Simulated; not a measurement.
Run report: GdPd3, density-of-states calculation (part 1 of 3)

System: GdPd3 (Pm-3m, 4 atoms in the cell).
Method: DFT PBE+U by linear response, scalar-relativistic, plane waves, PAW, spin-polarised.

It belongs to a series of runs on one base structure; here: U by self-consistent. Figures and captions count atoms from 1; the log counts them from 0 in places.

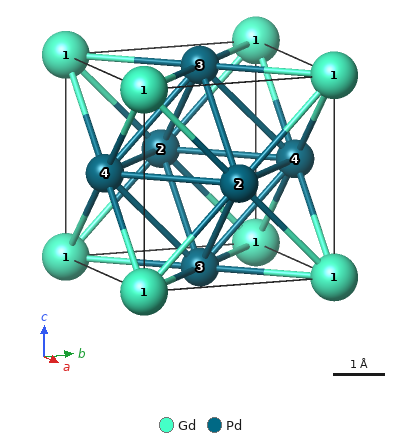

Fig. 1: The structure (ball-and-stick view of the cell of the calculation, seen slightly off an axis; atoms are numbered from 1 in the order of the input). Near neighbours in the crystal (not all of them lie inside the picture): Gd has 12 Pd at 2.88 Å; Pd has 4 Gd at 2.88 Å and 8 Pd at 2.88 Å.

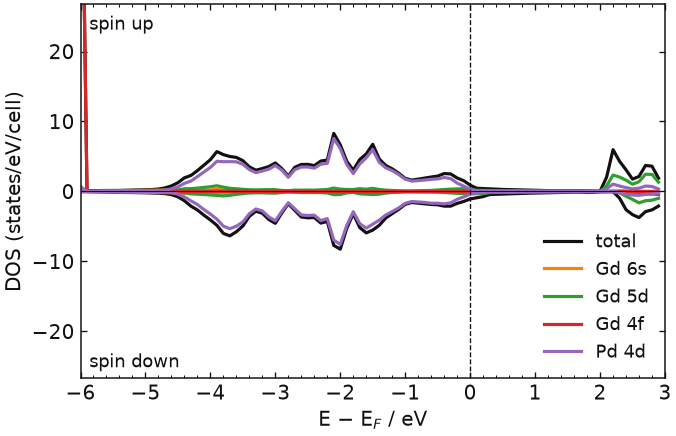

Fig. 2: Density of states (projected on Löwdin-orthogonalised atomic shells), with energies from the Fermi level. There are states at the Fermi level: a metal at this level of theory.

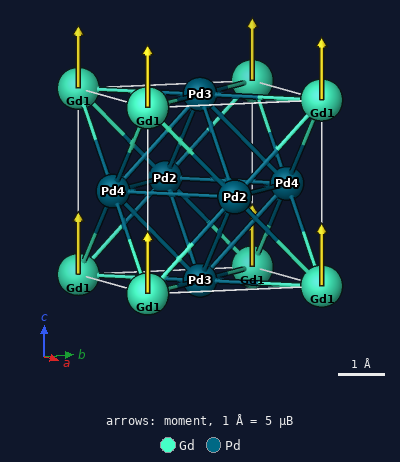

Fig. 3: Magnetic moments of the sites as yellow arrows (ball-and-stick view of the cell of the calculation, seen slightly off an axis; atoms are numbered from 1 in the order of the input); small moments hardly show. The run is collinear, so the axis drawn is arbitrary. Site moments: Gd1 (7.04 μB). They are counted near the atoms and needn't add up to the moment of the cell.

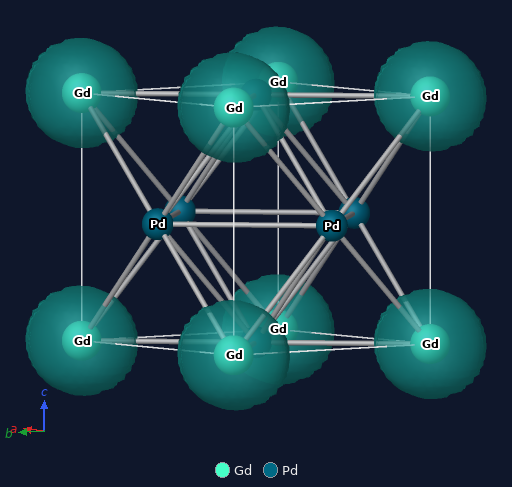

Fig. 4: Isosurfaces of the spin density (up minus down) at +0.2 (teal) and −0.2 e/Å³ (pink), seen at an oblique angle. Sticks mark near contacts. The outline is the cell set on symmetry axes. The cell of the calculation (4 atoms) carries 7.3 μB net. Only one sign reaches the isovalue. In a PAW calculation such maps are meaningful between the atoms, not at the nuclei.

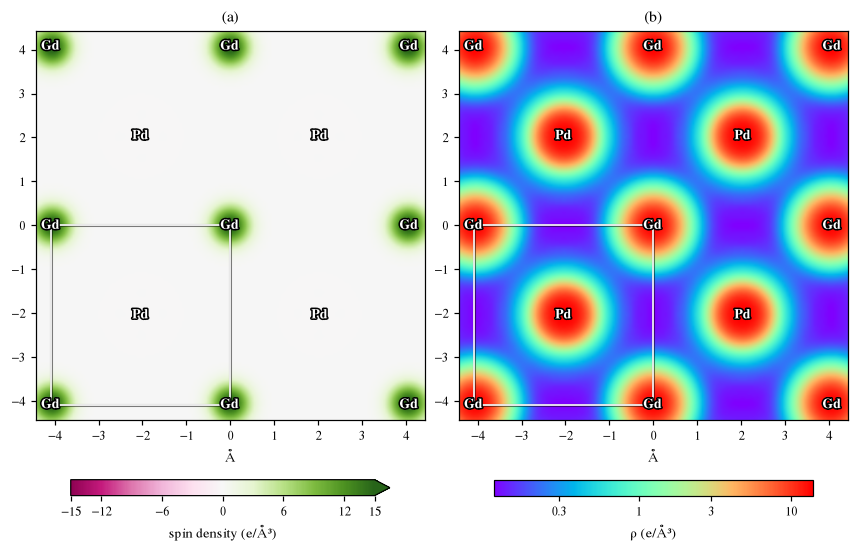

Fig. 5: (a) magnetisation density (up minus down); (b) valence electron density on the (001) plane of the conventional cell. Atoms in the plane: Gd and Pd. Gd–Pd (2.88 Å): ρ at the midpoint is about 0.24 e/Å³. Away from the nuclei the density in this plane falls to 0.11 e/Å³ at its lowest. The cell of the calculation (4 atoms) carries 7.3 μB net.

These pictures come from the run below.

### The input
```yaml
crystal:
  lattice:
    - [4.0799977573, 0.0, 0.0]
    - [0.0, 4.0799977573, 0.0]
    - [0.0, 0.0, 4.0799977573]
  atoms:
    - { symbol: Gd, position: [0.0, 0.0, 0.0], spin: 7.0 }
    - { symbol: Pd, position: [0.0, 0.5, 0.5] }
    - { symbol: Pd, position: [0.5, 0.5, 0.0] }
    - { symbol: Pd, position: [0.5, 0.0, 0.5] }
basis:
  ecutwfc: 420
  ecutrho_ratio: 4
kpoints:
  mp_grid: { grid: [6, 6, 6] }
hamiltonian:
  xc: pbe
  hubbard:
    sites: [{ species: Gd, l: f, u_eff: self-consistent, starting_u: 6.0 }]
    lr: { qmesh: [2, 2, 2], max_cycles: 8 }
scf:
  occupations: { method: gaussian, width: 0.05 }
output:
  forces: true
  stress: true
  eigenvalues: true
  populations: true
  hubbard: { sites: [{ species: Gd, l: f }] }
  dos: { projected: true, de: 0.02 }
  write_density: true
  write_potential: true
  elf: true
  volumetric_format: npy
magnetization:
  spin_polarized: true
checkpoint:
  read: start.run
  write: ck
  compress: false
  write_wavefunctions: false
  write_every: 100000
```

Launched with:
```bash
dft run input.yaml --threads 4 --pin off --max-ram 6144MiB --backend cpu --events-out ev --progress --plain --runs-dir out
```

### What the program printed
```
Warning: output.stress: scf.convergence.dr2_threshold = 1e-7 eV (the SCF's general default) is looser than the 4e-10 eV advised for a printed stress (1e-10 eV for each atom of the cell: 4). What an SCF threshold leaves in a stress goes as its square root, and in the free energy as the threshold itself, and one threshold admits the most on a small cell: of the crystals measured, under no hybrid functional and no lock of the moments, on runs that ended without the residual-converged pass, on stresses that held no estimate of that error, the worst erred by over 100 MPa in a component at 1e-7 eV an atom and by under 5 at 1e-10. Set scf.convergence.dr2_threshold to 4e-10 eV or tighter. The threshold is an SCF's pass mark: one that does not reach it within its budget of iterations ends unconverged, or closes short of it on a stop that the run arms, and scf.convergence.dr2_threshold's page says what that costs each kind of run
Warning: checkpoint.read: the saved state's DFT+U term is not this run's: `term`: saved at its own U and V, current at U and V computed by this input's settings. As far as this difference goes, the run starts from the state. It converges under its own deck, and can end on the saved state's solution where another lies lower in energy: compare its result with that of a run that reads no state
Gd: projections on atomic orbitals take those of the free atom [Kr 4d10] 4f7 5s2 5p6 5d1 6s2, of charge +0.00 (hamiltonian.pseudopotentials.projection_atoms); the dataset's partial waves leave at most 2.5e-4 of an orbital's norm unspanned inside its sphere
Pd: projections on atomic orbitals take those of the free atom [Ar 3d10] 4s2 4p6 4d10, of charge +0.00 (hamiltonian.pseudopotentials.projection_atoms); the dataset's partial waves leave at most 1.0e-5 of an orbital's norm unspanned inside its sphere
Engine: dft, x86_64-unknown-linux-gnu
Pseudopotentials: kind: paw
Pseudopotential: Gd, paw, valence charge 18, recommended cutoff 420 eV (normal), Gd.paw
Pseudopotential: Pd, paw, valence charge 18, recommended cutoff 420 eV (normal), Pd.paw
Functional definition: PBE
  parameter kappa = 0.804
  parameter beta = 0.06672455060314922
  exchange = pbe_x(kappa = kappa, mu = beta*pi^2/3)
  correlation = pbe_c(beta = beta)
davidson cushion auto → off  (block headroom 8 ≥ Hubbard manifold empty extent 4; pin scf.eigensolver.cushion to override)
LR-U cycle 1: input U_eff = [6.000] eV
Crystal: 4 atoms, lattice volume = 67.917 Å³
Basis set: ecut = 420 eV, 1357 PW (Γ), exchange–correlation on 60×60×60 points (8 copies of the dense FFT grid, shifted against one another)
Bands: 48, of which v1, the nominal top of the filled ones, is band 36 counted from 1 (35 counted from 0)
Symmetry: 48 space group operations
Space group: Pm-3m (ITA 221), of the structure as read, at distance tolerance 4.1e-5 Å
Magnetic group: BNS 221.92 (UNI 1594), of the structure as read, at distance tolerance 4.1e-5 Å
k-points: 20 of 216
Non-local potential: Gd, projectors of the file, l = 0: 3, l = 1: 2, l = 2: 2, l = 3: 3
Non-local potential: Pd, projectors of the file, l = 0: 2, l = 1: 2, l = 2: 2, l = 3: 1
PAW form: soft (Blöchl's): semilocal exchange-correlation on the pseudo side does not see the compensation charge
PAW one-centre angular grid: Gd, 590 points (default); XC on 64 Gauss nodes
PAW one-centre angular grid: Pd, 590 points (default); XC on 64 Gauss nodes
Initial density: read from a saved state, or passed on in memory by an earlier SCF of this step, an earlier step, the calling program or the single point that the run made first
Starting moments: Σ|m| = 7 μB on 1 of 4 sites; this step starts from the density that it was given
Initial wavefunctions: pseudopotential atomic-orbital guess
Functional: x = pbe(κ = 0.804, μ = 0.2195149727645171), c = pbe(β = 0.06672455060314922)
iter 1 solved again at ethr=3.11e-6 eV; its pass at ethr=1.00e-1 eV (dr2=2.24e-3 eV) is discarded
SCF iter   1: F=—  HF=-30253.794043 eV  |F-HF|=—  |Δ(HF+E_count)|=         —  Δρ=2.16e-3 (↑1.96e-3 ↓2.16e-3)  dr2=1.73e-4  dr2_m=2.46e-3  M=7.227 μB ∫|m|=7.322 μB  β_m=0.30  ethr=3.11e-6  ⟨swp⟩=12.1  Hψ=14803  notcnv=3
preconditioner: auto → Kerker (q_TF=auto, 2.755 Å⁻¹)  [metal: Δε(μ)=0.044 eV  Ē_g=10.372 eV  σ=0.050 eV  W_gap=0.46  n_scr=26 (ndim 8)  ℏωp=30.6 eV  f_vac=0.000  D(μ)=3.40/eV (n_scr^D=26)]
spin=Collinear: Kerker preconditioning applied to the charge; magnetization (m = ρ↑ − ρ↓) channel mixes plain (no charge-response kernel on spin).
SCF iter   2: F=—  HF=-30253.795701 eV  |F-HF|=—  |Δ(HF+E_count)|=   1.66e-3  Δρ=1.62e-3 (↑1.45e-3 ↓1.62e-3)  dr2=8.27e-5  dr2_m=1.38e-3  M=7.242 μB ∫|m|=7.339 μB  β_m=0.65  ethr=2.40e-7  ⟨swp⟩=3.0  Hψ=3864  notcnv=0  defer=1
SCF iter   3: F=—  HF=-30253.798307 eV  |F-HF|=—  |Δ(HF+E_count)|=   2.61e-3  Δρ=2.49e-4 (↑2.24e-4 ↓2.49e-4)  dr2=9.06e-6  dr2_m=3.08e-5  M=7.279 μB ∫|m|=7.390 μB  β_m=0.76  ethr=1.15e-7  ⟨swp⟩=4.5  Hψ=5193  notcnv=0
SCF iter   4: F=—  HF=-30253.798350 eV  |F-HF|=—  |Δ(HF+E_count)|=   4.34e-5  Δρ=1.61e-4 (↑1.61e-4 ↓1.05e-4)  dr2=5.24e-6  dr2_m=1.03e-5  M=7.280 μB ∫|m|=7.397 μB  β_m=0.88  ethr=1.26e-8  ⟨swp⟩=3.6  Hψ=4681  notcnv=0
iter 5 solved again at ethr=4.21e-10 eV; its pass at ethr=7.27e-9 eV (dr2=3.03e-7 eV) is discarded
SCF iter   5: F=—  HF=-30253.798366 eV  |F-HF|=—  |Δ(HF+E_count)|=   1.59e-5  Δρ=4.72e-5 (↑2.70e-5 ↓4.72e-5)  dr2=2.96e-7  dr2_m=7.80e-7  M=7.279 μB ∫|m|=7.403 μB  β_m=0.94  ethr=4.21e-10  ⟨swp⟩=2.6  Hψ=7947  notcnv=0
SCF iter   6: F=—  HF=-30253.798367 eV  |F-HF|=—  |Δ(HF+E_count)|=   8.50e-7  Δρ=1.48e-5 (↑1.01e-5 ↓1.48e-5)  dr2=6.94e-8  dr2_m=8.65e-8  M=7.279 μB ∫|m|=7.405 μB  β_m=0.96  ethr=4.11e-10  ⟨swp⟩=3.9  Hψ=4813  notcnv=0
SCF iter   7: F=—  HF=-30253.798367 eV  |F-HF|=—  |Δ(HF+E_count)|=   6.23e-8  Δρ=1.23e-5 (↑1.23e-5 ↓6.78e-6)  dr2=2.65e-7  dr2_m=5.76e-9  M=7.279 μB ∫|m|=7.406 μB  β_m=0.75  ethr=9.63e-11  ⟨swp⟩=3.9  Hψ=4990  notcnv=0
SCF iter   8: F=—  HF=-30253.798367 eV  |F-HF|=—  |Δ(HF+E_count)|=   4.48e-8  Δρ=1.30e-6 (↑1.30e-6 ↓8.80e-7)  dr2=7.42e-10  dr2_m=4.89e-10  M=7.279 μB ∫|m|=7.406 μB  β_m=0.87  ethr=9.63e-11  ⟨swp⟩=3.0  Hψ=4272  notcnv=0
SCF iter   9: F=—  HF=-30253.798367 eV  |F-HF|=—  |Δ(HF+E_count)|=  3.71e-10  Δρ=2.83e-7 (↑1.86e-7 ↓2.83e-7)  dr2=2.04e-10  dr2_m=6.49e-12  M=7.279 μB ∫|m|=7.406 μB  β_m=0.94  ethr=1.73e-12 (applied; sched 1.03e-12)  ⟨swp⟩=3.6  Hψ=4627  notcnv=0
SCF iter  10: F=-30253.798367 eV  HF=-30253.798367 eV  |F-HF|=7.28e-12  |Δ(HF+E_count)|=    0.00e0  Δρ=4.42e-8 (↑4.40e-8 ↓4.42e-8)  dr2=9.66e-12  dr2_m=9.39e-14  M=7.279 μB ∫|m|=7.406 μB  ethr=1.27e-12 (applied; sched 1.00e-12)  ⟨swp⟩=2.0  Hψ=3360  notcnv=0
SCF 1 converged in 10 iterations: F = -30253.798367 eV  dr2 = 9.66e-12
  greatest PAW one-centre occupation: 1.000 electrons in one spin orbital (limit 2), on the Gd atom at site 0 (counted from 0), in its partial waves of l = 0
NSCF: frozen V_eff on 20 k-points
NSCF: frozen V_eff on 80 k-points
DFPT response loops at q = (0, 0, -0.5) (fractional): preconditioner auto → Kerker (q_TF=auto, 2.755 Å⁻¹) (partly filled bands, converged f_vac=0.000); β = 1.00, the filter's whole step (`scf.mixing.beta` (0.30) is not read by the response loops under this deck's `scf.mixing.preconditioner`; to damp them name `kerker` or `kerker_dos`, under which they read `scf.mixing.beta`, and type it under 1.00, their step now; both keys bind the ground state too); Broyden in place of MSR1
NSCF: frozen V_eff on 80 k-points
DFPT response loops at q = (0, -0.5, -0.5) (fractional): mixed as the last ones told, above
NSCF: frozen V_eff on 20 k-points
DFPT response loops at q = (0, 0, 0) (fractional): mixed as the last ones told, above
NSCF: frozen V_eff on 40 k-points
DFPT response loops at q = (-0.5, -0.5, -0.5) (fractional): mixed as the last ones told, above
LR-U cycle 1: largest |computed − input| of the U and V asked for = 2.3468 eV
LR-U cycle 2: input U_eff = [3.653] eV
Initial density: handed on by an earlier stage of this run
Initial wavefunctions: pseudopotential atomic-orbital guess (no wavefunctions were taken with the density)
iter 1 solved again at ethr=1.77e-6 eV; its pass at ethr=1.00e-1 eV (dr2=1.28e-3 eV) is discarded
SCF iter   1: F=—  HF=-30253.860631 eV  |F-HF|=—  |Δ(HF+E_count)|=         —  Δρ=1.82e-3 (↑1.16e-4 ↓1.82e-3)  dr2=3.04e-3  dr2_m=5.46e-4  M=7.270 μB ∫|m|=7.370 μB  β_m=0.30  ethr=1.77e-6  ⟨swp⟩=12.7  Hψ=15172  notcnv=3
eigensolver tolerance schedule calibrated: the retry pair's looser diagonalisation under-reported the residual by θ = 0.58 (0.12/decade); ethr = c·dr2/N_el runs at the constant in force after the calibration composes with the one it found (an armed cap, an earlier calibration), c = 6.7e-2
preconditioner: auto → Kerker (q_TF=auto, 2.755 Å⁻¹)  [metal: Δε(μ)=0.023 eV  Ē_g=9.868 eV  σ=0.050 eV  W_gap=0.25  n_scr=26 (ndim 8)  ℏωp=30.6 eV  f_vac=0.000  D(μ)=3.26/eV (n_scr^D=26)]
spin=Collinear: Kerker preconditioning applied to the charge; magnetization (m = ρ↑ − ρ↓) channel mixes plain (no charge-response kernel on spin).
SCF iter   2: F=—  HF=-30253.860215 eV  |F-HF|=—  |Δ(HF+E_count)|=   4.16e-4  Δρ=1.18e-3 (↑3.55e-4 ↓1.18e-3)  dr2=8.13e-4  dr2_m=3.37e-4  M=7.268 μB ∫|m|=7.364 μB  β_m=0.52  ethr=1.77e-6  ⟨swp⟩=3.2  Hψ=3809  notcnv=0
SCF iter   3: F=—  HF=-30253.860146 eV  |F-HF|=—  |Δ(HF+E_count)|=   6.91e-5  Δρ=4.61e-4 (↑1.16e-4 ↓4.61e-4)  dr2=2.28e-4  dr2_m=4.01e-5  M=7.268 μB ∫|m|=7.358 μB  β_m=0.57  ethr=7.57e-7  ⟨swp⟩=3.0  Hψ=3588  notcnv=0
iter 4 solved again at ethr=1.23e-8 eV; its pass at ethr=2.12e-7 eV (dr2=1.32e-5 eV) is discarded
SCF iter   4: F=—  HF=-30253.860093 eV  |F-HF|=—  |Δ(HF+E_count)|=   5.31e-5  Δρ=1.18e-4 (↑1.18e-4 ↓6.69e-5)  dr2=1.29e-5  dr2_m=3.88e-6  M=7.268 μB ∫|m|=7.352 μB  β_m=0.78  ethr=1.23e-8  ⟨swp⟩=3.0  Hψ=7270  notcnv=0
SCF iter   5: F=—  HF=-30253.860097 eV  |F-HF|=—  |Δ(HF+E_count)|=   4.17e-6  Δρ=7.53e-5 (↑3.27e-5 ↓7.53e-5)  dr2=6.05e-6  dr2_m=1.01e-6  M=7.269 μB ∫|m|=7.350 μB  β_m=0.81  ethr=1.21e-8  ⟨swp⟩=3.8  Hψ=4454  notcnv=0
SCF iter   6: F=—  HF=-30253.860097 eV  |F-HF|=—  |Δ(HF+E_count)|=   2.03e-7  Δρ=1.69e-5 (↑1.69e-5 ↓1.16e-5)  dr2=1.53e-7  dr2_m=8.47e-8  M=7.269 μB ∫|m|=7.349 μB  β_m=0.90  ethr=5.64e-9  ⟨swp⟩=3.0  Hψ=3830  notcnv=0
SCF iter   7: F=—  HF=-30253.860097 eV  |F-HF|=—  |Δ(HF+E_count)|=   1.93e-8  Δρ=5.49e-6 (↑5.49e-6 ↓3.47e-6)  dr2=1.68e-8  dr2_m=9.84e-9  M=7.270 μB ∫|m|=7.349 μB  β_m=0.95  ethr=1.43e-10  ⟨swp⟩=3.6  Hψ=4674  notcnv=0
SCF iter   8: F=—  HF=-30253.860097 eV  |F-HF|=—  |Δ(HF+E_count)|=   1.02e-8  Δρ=2.28e-6 (↑1.05e-6 ↓2.28e-6)  dr2=5.97e-9  dr2_m=7.62e-10  M=7.270 μB ∫|m|=7.348 μB  β_m=0.98  ethr=1.56e-11  ⟨swp⟩=3.8  Hψ=4602  notcnv=0
SCF iter   9: F=—  HF=-30253.860097 eV  |F-HF|=—  |Δ(HF+E_count)|=  2.66e-10  Δρ=2.09e-7 (↑2.07e-7 ↓2.09e-7)  dr2=1.09e-10  dr2_m=3.72e-12  M=7.270 μB ∫|m|=7.348 μB  β_m=0.99  ethr=5.55e-12  ⟨swp⟩=2.8  Hψ=3680  notcnv=0
SCF iter  10: F=—  HF=-30253.860097 eV  |F-HF|=—  |Δ(HF+E_count)|=  3.64e-12  Δρ=6.14e-8 (↑6.13e-8 ↓6.14e-8)  dr2=1.49e-11  dr2_m=1.16e-13  M=7.270 μB ∫|m|=7.348 μB  β_m=0.99  ethr=1.27e-12 (applied; sched 1.00e-12)  ⟨swp⟩=2.2  Hψ=3371  notcnv=0
SCF iter  11: F=-30253.860097 eV  HF=-30253.860097 eV  |F-HF|=3.64e-12  |Δ(HF+E_count)|=    0.00e0  Δρ=3.01e-8 (↑3.01e-8 ↓1.57e-8)  dr2=1.42e-12  dr2_m=1.56e-13  M=7.270 μB ∫|m|=7.348 μB  ethr=1.27e-12 (applied; sched 1.00e-12)  ⟨swp⟩=2.0  Hψ=3360  notcnv=0
SCF 2 converged in 11 iterations: F = -30253.860097 eV  dr2 = 1.42e-12
NSCF: frozen V_eff on 20 k-points
NSCF: frozen V_eff on 80 k-points
DFPT response loops at q = (0, 0, -0.5) (fractional): mixed as the last ones told, above
NSCF: frozen V_eff on 80 k-points
DFPT response loops at q = (0, -0.5, -0.5) (fractional): mixed as the last ones told, above
NSCF: frozen V_eff on 20 k-points
DFPT response loops at q = (0, 0, 0) (fractional): mixed as the last ones told, above
NSCF: frozen V_eff on 40 k-points
DFPT response loops at q = (-0.5, -0.5, -0.5) (fractional): mixed as the last ones told, above
LR-U cycle 2: largest |computed − input| of the U and V asked for = 0.4965 eV
LR-U cycle 3: input U_eff = [4.150] eV
iter 1 solved again at ethr=4.38e-6 eV; its pass at ethr=1.00e-1 eV (dr2=3.16e-3 eV) is discarded
```

Cost: the run behind this (4 atoms in its input) needed 2.3 min on 4 threads of Intel Xeon Platinum 8375C (Ice Lake), with a peak memory of 0.93 GiB. The host was shared, and the program was a development build.
